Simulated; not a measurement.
# Amorphous Si₃N₄ at 2.77 g/cm³: density of states

Amorphous Si₃N₄ at 2.77 g/cm³. The cell has 84 atoms. It was melted and quenched with a machine-learned potential, then relaxed with the functional used here. Computed with PBE (a plane-wave cutoff of 420 eV and the Γ point alone). The curves show what each element contributes.

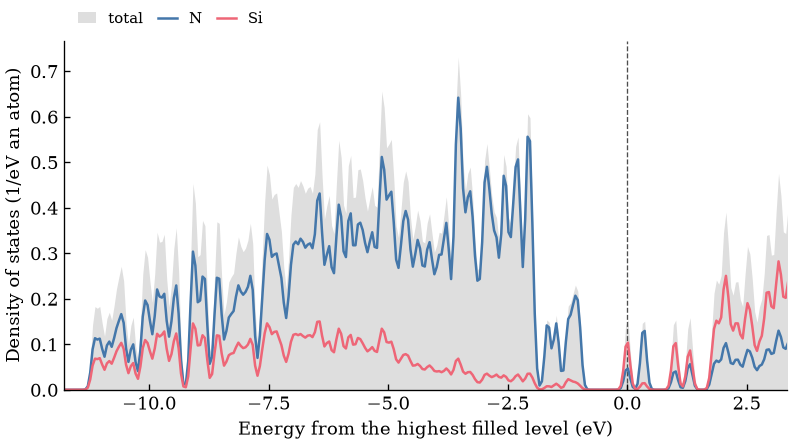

Filled and empty levels are 0.3 eV apart. Only the Γ point was run; other k-points may narrow this a little. The uppermost 1.5 eV of filled states are mostly N p (about 75 %), then Si p (15 %). Above the gap the curves fall short of the total, since atomic orbitals describe the empty states only in part. PBE as a rule gives too small a gap. This cell is one sample of the disorder; single levels at the edges of the gap, and with them its width, differ from sample to sample.

Run time: 9.6 s on 4 threads of Intel Xeon Platinum 8581C at 2.30GHz (Emerald Rapids), shared host (SCF and DOS, PBE, Si3N4, 84 atoms, k-mesh 1×1×1, cutoff 420 eV).
